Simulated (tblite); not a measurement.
## Molecular dynamics, with input and output: C$_{4}$H$_{6}$O$_{2}$ (part 1 of 2)

- system: C$_{4}$H$_{6}$O$_{2}$ (succinaldehyde)
- method: GFN2-xTB Langevin dynamics, gas phase (tblite 0.8.0)

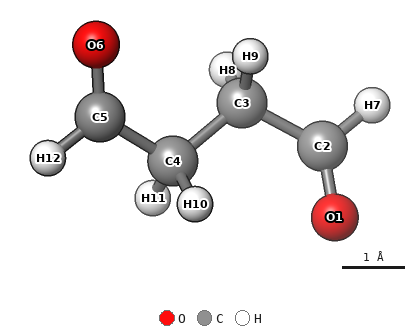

*The starting structure (ball-and-stick view, seen at a tilt; atoms are numbered from 1 in the order of the input).*

Bond lengths as drawn: C–C 1.50 to 1.52 Å, C–H 1.09 to 1.11 Å and C–O 1.20 Å.

### Input file
```
{"job": {"dt": 1.5, "steps": 8000, "equilibration": 400, "friction": 0.005, "h_mass": 4.0, "temperature": 300, "xc": "GFN2-xTB", "basis": "xTB", "kind": "md"}, "charge": 0, "multiplicity": 1}
O      2.406079    -0.621947    -0.307261
C      1.868904     0.408112    -0.013079
C      0.389072     0.644778     0.002201
C     -0.404803    -0.551817    -0.511028
C     -1.853404    -0.491989    -0.131719
O     -2.356451     0.343191     0.565038
H      2.457451     1.295730     0.291997
H      0.167972     1.543861    -0.577396
H      0.096166     0.864668     1.033897
H      0.013260    -1.474608    -0.096237
H     -0.327685    -0.640923    -1.596978
H     -2.451767    -1.321797    -0.556493
```

The first line tells a small driver script what to run in tblite; the rest is the geometry in Å.

Hardware: 1 CPU thread, shared host.

Launched with:
```bash
OMP_NUM_THREADS=1 python <driver script> task.json out
```

### What the program printed
```
t/fs     T/K   E - E0/eV
     0.0    249.9    -0.0000
   525.0    224.2     0.3425
  1050.0    266.0     0.2807
  1575.0    280.8     0.3417
  2100.0    279.6     0.3296
  2625.0    305.1     0.5349
  3150.0    330.1     0.3540
  3675.0    429.7     0.4841
  4200.0    422.4     0.3824
  4725.0    190.6     0.4501
  5250.0    239.9     0.3885
  5775.0    352.8     0.3985
  6300.0    325.2     0.5232
  6825.0    416.6     0.4727
  7350.0    251.6     0.4334
  7875.0    300.8     0.3971
  8400.0    213.0     0.5822
  8925.0    258.7     0.5009
  9450.0    306.9     0.5737
  9975.0    310.8     0.3078
 10500.0    340.6     0.4515
 11025.0    277.8     0.4210
 11550.0    247.9     0.6184
 12075.0    262.1     0.4362
 12600.0    187.2     0.4817
```

### Trajectory as extended XYZ (Å, eV, eV/Å), 25 frames, from step=0 to step=8400
```
12
Properties=species:S:1:pos:R:3:forces:R:3 step=0 time_fs=0.0 energy=-536.19815 temperature=249.9
O     2.4061   -0.6219   -0.3073   -0.0010   0.0010  -0.0010
C     1.8689    0.4081   -0.0131   -0.0010  -0.0010   0.0000
C     0.3891    0.6448    0.0022    0.0000   0.0000   0.0020
C    -0.4048   -0.5518   -0.5110    0.0020   0.0010   0.0020
C    -1.8534   -0.4920   -0.1317    0.0030   0.0020   0.0010
O    -2.3565    0.3432    0.5650   -0.0020   0.0010   0.0010
H     2.4575    1.2957    0.2920    0.0000   0.0000  -0.0020
H     0.1680    1.5439   -0.5774    0.0020  -0.0020  -0.0020
H     0.0962    0.8647    1.0339   -0.0030   0.0000   0.0000
H     0.0133   -1.4746   -0.0962    0.0000  -0.0020  -0.0010
H    -0.3277   -0.6409   -1.5970    0.0020   0.0010   0.0000
H    -2.4518   -1.3218   -0.5565   -0.0030  -0.0010  -0.0010
12
Properties=species:S:1:pos:R:3:forces:R:3 step=350 time_fs=525.0 energy=-535.85569 temperature=224.2
O     1.5319   -0.1432   -1.9523   -0.4040   1.8790   0.3960
C     1.3042    0.9829   -1.5336    0.3300  -1.5070  -0.2920
C     0.9693    1.2791   -0.0856   -1.9390  -0.4810  -0.4940
C     0.0635    0.1470    0.5519   -0.1130   0.9120  -2.2920
C    -1.4447    0.4149    0.5138    1.5800   2.1340  -0.3120
O    -1.9773    1.3999    0.0595    0.3130  -0.9350   0.1880
H     1.3424    1.8957   -2.1846    0.0910  -0.5850   0.1890
H     0.3722    2.2070   -0.0999    0.5140  -0.1480   0.3870
H     1.8971    1.3395    0.4467    0.3260   0.3150   0.3390
H     0.3820   -0.0656    1.5366    0.1680  -0.4280   0.8780
H     0.1491   -0.7206   -0.1254    0.2750  -0.0880   0.4970
H    -1.9330   -0.3498    1.0514   -1.1430  -1.0670   0.5170
12
Properties=species:S:1:pos:R:3:forces:R:3 step=700 time_fs=1050.0 energy=-535.91741 temperature=266.0
O     0.3667   -0.8431   -1.7294    1.1830   1.9980   1.2310
C     0.8703    0.1333   -1.1589   -2.7110  -2.1030  -0.9350
C     0.1679    0.8792   -0.0354    1.0080   0.4880   0.0200
C    -1.2059    0.4304    0.4326   -0.0140  -0.8100   0.1800
C    -2.2719    1.4446    0.1613    0.0440  -0.1220   1.3430
O    -2.1015    2.3897   -0.5366   -0.2550   0.8130  -0.6700
H     1.8289    0.5178   -1.4812    0.3980   0.2480   0.0960
H     0.1032    1.9468   -0.2885    0.0730  -0.1140  -0.2940
H     0.8862    0.8381    0.7800    0.1290   0.0010   0.3230
H    -1.1918    0.0765    1.4994   -0.2100   0.2450  -1.0750
H    -1.5220   -0.3665   -0.2456    0.0520  -0.5690   0.2290
H    -3.2197    1.2936    0.7489    0.3030  -0.0750  -0.4470
12
Properties=species:S:1:pos:R:3:forces:R:3 step=1050 time_fs=1575.0 energy=-535.85647 temperature=280.8
O     0.2496   -0.3608   -1.6723   -1.6180  -0.7920  -0.6630
C     0.8421    0.4666   -1.0686    1.8390  -0.5030   0.1050
C     0.3653    1.5779   -0.2569   -0.6140   1.7600   0.3970
C    -1.1424    1.6638    0.0372    0.0860  -1.6660  -1.1510
C    -1.7249    3.0113   -0.1621   -0.5600  -1.3700  -0.7280
O    -1.1385    3.8966   -0.6854    0.2920   1.5410  -0.2200
H     1.9598    0.3704   -1.1192   -0.0350   0.5620   0.3040
H     0.5856    2.4953   -0.8517   -0.0090  -0.2670   0.0720
H     0.9606    1.7067    0.6299    0.3250  -0.1720   0.4710
H    -1.5039    1.3331    1.0048    0.3710  -0.5050   0.1290
H    -1.5539    0.9650   -0.7762   -0.1370   0.8170   1.0720
H    -2.8145    2.9793    0.0383    0.0620   0.5950   0.2120
12
Properties=species:S:1:pos:R:3:forces:R:3 step=1400 time_fs=2100.0 energy=-535.86850 temperature=279.6
O     0.1875   -1.0198   -1.9770   -0.7500  -0.3290  -0.8050
C     0.7963   -0.6096   -1.0378    0.9460  -1.2620  -0.9420
C     0.3409    0.4154   -0.1255    0.0360   2.5300  -0.0130
C    -1.0885    1.0332   -0.3583    0.9980  -0.0940   0.4410
C    -1.1258    2.5525   -0.3937   -1.3010  -0.8850   0.5560
O    -0.2043    3.2860   -0.5497    0.0380   0.2590  -0.0310
H     1.8496   -1.0287   -0.9139   -0.5850   0.5510   0.5340
H     1.1497    1.2027   -0.2393   -0.8970  -0.1680  -0.0160
H     0.4664    0.1189    0.8801   -0.0520  -0.5110   1.1990
H    -1.8056    0.6766    0.3927    0.2790   0.0650  -0.0910
H    -1.4711    0.7115   -1.3160   -0.0130  -0.2260  -0.4610
H    -2.2273    2.8865   -0.2070    1.3010   0.0700  -0.3700
12
Properties=species:S:1:pos:R:3:forces:R:3 step=1750 time_fs=2625.0 energy=-535.66320 temperature=305.1
O     0.2363   -1.4185   -1.5584    0.6640  -0.0230  -0.5800
C     0.8847   -0.4126   -1.4581   -1.4990   0.4280   1.9010
C     0.3362    0.7611   -0.6300   -1.2240   0.6320  -1.8300
C    -1.2192    0.5548   -0.4496    1.2230   0.7100  -1.5130
C    -1.9989    1.7837   -0.2439   -1.8840   1.8410   2.0390
O    -1.7128    2.7825    0.3957    0.1410  -1.2300  -1.2290
H     1.8679   -0.2304   -1.8464    0.7000  -0.1730  -0.4980
H     0.5164    1.6973   -1.2380   -0.3500  -0.7640   0.3150
H     0.8436    0.9880    0.2730    0.4440  -0.3850   0.9180
H    -1.4774   -0.1159    0.3507    0.0630  -0.4330   0.1540
H    -1.6055    0.2067   -1.4179    0.2180  -0.6200   0.3170
H    -3.1378    1.6720   -0.5361    1.5040   0.0150   0.0060
12
Properties=species:S:1:pos:R:3:forces:R:3 step=2100 time_fs=3150.0 energy=-535.84411 temperature=330.1
O     1.1671   -2.0527   -2.3152    0.4910  -1.8960   1.0680
C     0.7829   -1.0458   -2.7702   -0.8140   2.7880  -1.2050
C     0.1106    0.1033   -2.0132    1.2180  -0.4350   0.3040
C    -0.5596   -0.4051   -0.7584    0.8100  -1.6940  -0.2670
C    -1.2725    0.6294   -0.0371   -0.6060  -0.8750   0.6410
O    -1.1175    1.7855   -0.1778    0.1920   2.5540  -0.4580
H     0.9564   -0.7932   -3.8451   -0.0740  -0.0170   0.0810
H    -0.6019    0.7028   -2.5442   -0.2060   0.0240  -0.7770
H     0.9339    0.7767   -1.7305   -0.0560  -0.0060  -0.1560
H     0.1979   -0.6928    0.0208   -0.4370  -0.4070  -0.7360
H    -1.1635   -1.2788   -1.0888    0.1840   0.3880   0.8390
H    -1.8932    0.2548    0.7639   -0.7020  -0.4240   0.6650
12
Properties=species:S:1:pos:R:3:forces:R:3 step=2450 time_fs=3675.0 energy=-535.71405 temperature=429.7
O     2.4514   -2.5499   -3.5472    0.3310  -0.9090   0.0360
C     2.5373   -1.4444   -3.9887    0.0030  -0.8500  -1.4160
C     2.0181   -0.2631   -3.3150    1.7940  -0.1050   0.4770
C     1.2328   -0.6968   -2.1356   -0.7040  -2.3030  -0.4250
C     0.0585    0.1124   -1.9294   -0.9290   1.0700  -0.0900
O    -0.2741    0.9794   -2.7034   -0.5690  -0.2650   0.8580
H     2.9036   -1.2701   -5.0239    0.3010  -0.0120   0.1590
H     1.4593    0.2826   -4.0111   -0.8400   1.1430  -0.8410
H     2.9344    0.2728   -3.0199   -0.3740   0.3980  -0.0790
H     1.8373   -0.7169   -1.2758    0.6170  -0.3150   1.2580
H     0.8282   -1.7933   -2.3165    0.7830   1.6140   0.3960
H    -0.4565   -0.1844   -0.9860   -0.4140   0.5340  -0.3340
12
Properties=species:S:1:pos:R:3:forces:R:3 step=2800 time_fs=4200.0 energy=-535.81578 temperature=422.4
O     1.5917   -2.7487   -4.1698    0.1190   0.9230   0.7470
C     2.2177   -1.9209   -3.5495    1.4040  -1.1820  -0.9760
C     1.7836   -0.7375   -2.7903    0.1900   0.6370   0.3370
C     0.3032   -0.8275   -2.3970    0.6210   1.9200  -0.2220
C    -0.3578    0.5809   -2.4908    0.8940   0.6170  -0.7580
O     0.1633    1.6290   -2.8711   -1.0540  -2.6160   0.9790
H     3.3634   -1.9892   -3.5290   -0.7490  -0.0790  -0.1420
H     2.0312    0.1645   -3.4527   -0.4330  -0.9280   0.9560
H     2.4039   -0.7003   -1.8638   -0.1950   0.3230  -0.7480
H     0.2867   -1.1870   -1.3480   -0.6620   0.0040  -0.8150
H    -0.1650   -1.4681   -3.1554   -0.3040  -0.0020   0.6080
H    -1.4346    0.4969   -2.2402    0.1700   0.3830   0.0330
12
Properties=species:S:1:pos:R:3:forces:R:3 step=3150 time_fs=4725.0 energy=-535.74801 temperature=190.6
O     0.9133   -3.0731   -3.0020    1.1450   1.1550  -0.4890
C     1.7531   -2.1783   -3.0159   -1.7690  -2.4020   0.4860
C     1.8240   -1.2045   -1.9152    1.4390   1.6010   0.8760
C     0.5895   -0.9267   -1.0896   -1.3370   0.7910  -1.7690
C    -0.5886   -0.2325   -1.8586    1.2930  -0.4800   1.9880
O    -0.5353    0.2308   -2.9460   -0.4390   0.1090  -0.4320
H     2.5290   -2.1572   -3.8002   -0.0780   0.2560   0.1420
H     2.1132   -0.2436   -2.3325    0.2400   0.3100  -0.3180
H     2.6689   -1.4470   -1.2099   -0.5820  -0.1860  -0.6580
H     0.7397   -0.2501   -0.2759    0.5360   0.3260   0.5880
H     0.1371   -1.7968   -0.7318   -0.4630  -1.6190   0.7310
H    -1.4103   -0.1439   -1.0755    0.0150   0.1390  -1.1450
12
Properties=species:S:1:pos:R:3:forces:R:3 step=3500 time_fs=5250.0 energy=-535.80960 temperature=239.9
O     2.4770   -3.1180   -1.3095    0.2620  -0.5270  -0.6750
C     1.9481   -2.7478   -2.3299    0.8180  -0.2750   1.9380
C     1.0810   -1.5867   -2.3677   -1.4370   1.5370   0.6760
C     1.1482   -0.4720   -1.2596    0.6460  -0.5260  -1.1320
C    -0.1714    0.1784   -0.9679    1.1890   1.1080  -0.2920
O    -1.2369   -0.2063   -1.3065   -1.1390  -0.5790  -0.2080
H     2.0265   -3.2199   -3.3101    0.2730  -0.5380  -0.1080
H     0.0656   -2.0061   -2.3606   -0.1320   0.2100  -0.1240
H     1.2699   -1.1282   -3.2970   -0.2430   0.7550  -1.3380
H     1.9170    0.2959   -1.6025   -0.8520  -0.9390   0.9380
H     1.3771   -0.9833   -0.3302    0.6580   0.1620   0.2480
H    -0.0477    1.1673   -0.4498   -0.0440  -0.3880   0.0760
12
Properties=species:S:1:pos:R:3:forces:R:3 step=3850 time_fs=5775.0 energy=-535.79960 temperature=352.8
O     0.6658   -2.3138   -3.4611   -0.2510   0.1510  -0.5590
C     0.7908   -3.0523   -2.5317    0.1280   0.1230   0.1870
C     1.7517   -2.8496   -1.4280   -0.5280   0.3740   2.1610
C     2.2466   -1.4168   -1.3863    1.6020  -0.1580  -1.1260
C     1.7201   -0.4913   -0.3380   -0.2150  -0.7490  -1.3710
O     0.9795   -0.9113    0.4982   -0.1820   0.7610   0.9030
H     0.1896   -3.9328   -2.3731   -0.5640  -0.7220  -0.2820
H     2.6152   -3.4802   -1.5323    0.0560  -0.7200  -0.0210
H     1.2379   -3.0595   -0.4470    0.4150  -0.1580  -0.7960
H     1.9669   -1.0440   -2.3665   -0.0400   0.7210  -0.2810
H     3.3504   -1.4923   -1.4283   -0.2980   0.6950   0.3570
H     1.9484    0.5710   -0.6125   -0.1220  -0.3180   0.8290
12
Properties=species:S:1:pos:R:3:forces:R:3 step=4200 time_fs=6300.0 energy=-535.67497 temperature=325.2
O     1.0527   -0.9485   -3.7307   -0.2530  -0.1020  -0.0650
C     1.1350   -1.7856   -2.8803    0.1110   0.7210  -0.9500
C     1.9483   -1.7497   -1.6686    1.4830   0.0880   0.6150
C     2.8415   -0.4913   -1.4121   -1.7370  -0.3100   1.1000
C     1.9636    0.4347   -0.5715   -1.3350   0.3340  -0.3420
O     0.8591    0.8449   -0.8541    0.9490  -0.3950  -0.3540
H     0.7636   -2.8054   -2.9685   -0.8560  -0.3720  -0.4430
H     2.5868   -2.6086   -1.8769    0.5360  -0.1960   0.3580
H     1.3275   -2.0426   -0.8344   -0.0940   0.1590   0.4790
H     3.1111   -0.0908   -2.3669    0.1110   0.3920  -0.4070
H     3.6929   -0.7320   -0.7940    0.3580  -0.2250  -0.1620
H     2.2826    0.6467    0.4548    0.7260  -0.0940   0.1700
12
Properties=species:S:1:pos:R:3:forces:R:3 step=4550 time_fs=6825.0 energy=-535.72545 temperature=416.6
O     1.2736   -1.8560   -3.2300    0.5570   2.3470   0.1710
C     1.2470   -0.6383   -3.1597   -2.3180  -0.7910  -0.2740
C     2.1188    0.3590   -2.4889    1.0950  -0.7460  -0.1370
C     1.4299    1.3129   -1.5259   -0.2320  -1.6710   1.4780
C     1.1147    0.5514   -0.1749   -0.2640  -0.2240  -1.3960
O     0.0343    0.4929    0.3396    0.6360   0.2800  -0.1040
H     0.3253   -0.0491   -3.5291    0.5450  -0.8390  -0.1460
H     2.5886    0.9997   -3.2491   -0.0130  -0.4010  -0.0630
H     2.8737   -0.2265   -1.9691    0.5100   0.2030   0.1350
H     0.5314    1.7057   -1.9761   -0.1750   0.3610   0.1870
H     2.1890    2.0278   -1.2883    0.0410   0.8610   0.2180
H     1.9755   -0.0930    0.1704   -0.3830   0.6200  -0.0700
```

The tblite run behind this (12 atoms in its input) took 30 s on one thread of Arm Neoverse V1, with a peak memory of 0.46 GiB. The machine was shared, so the time is rough.
